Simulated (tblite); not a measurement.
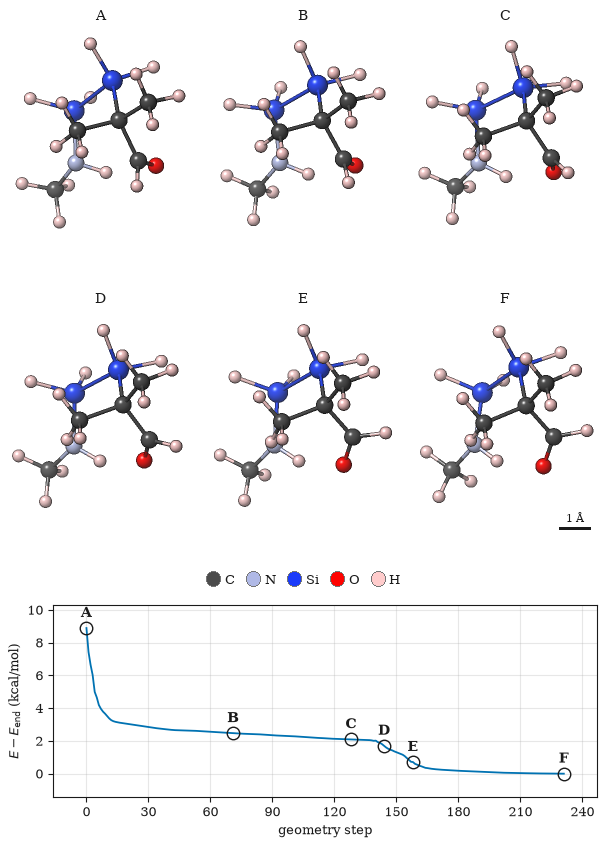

Frames of a relaxation of C₅H₁₅NOSi₂, marked on the history of the run. A ball-and-stick model, seen from a free direction.

Computed with GFN2-xTB geometry optimisation, gas phase in tblite. 

> What happens along the run?

The largest move after the best rigid fit is that of an H atom, 2.05 Å. By element the largest moves are H 2.05 Å, O 0.84 Å, C 0.44 Å, N 0.19 Å, Si 0.17 Å. Near-neighbour distances that change, for instance: C–C 1.535 → 1.469 Å, C–N 1.469 → 1.443 Å, Si–Si 2.331 → 2.305 Å, C–C 1.549 → 1.524 Å. Among the angles between lasting bonds that change: Si–C–C 112.0° → 102.2°, Si–N–H 109.3° → 118.4°, N–Si–H 107.0° → 116.0°. Among other motions, groups turn about C–C by about 100°. Over 231 geometry steps the energy falls by 8.89 kcal/mol. From step 0 to 71: an H atom moves most (0.51 Å), energy −6.42 kcal/mol. From step 71 to 128: an H atom moves most (0.67 Å), energy −0.37 kcal/mol. From step 128 to 144: an H atom moves most (0.53 Å), energy −0.40 kcal/mol. From step 144 to 158: an H atom moves most (0.66 Å), energy −0.99 kcal/mol. From step 158 to 231: an H atom moves most (0.32 Å), energy −0.71 kcal/mol.

The GFN2-xTB geometry optimisation behind this (24 atoms in its input) took 4.5 s of wall time on one thread of Intel Xeon at 2.7 GHz, with a peak memory of 0.18 GiB. The host was shared with other jobs, which can slow a run.
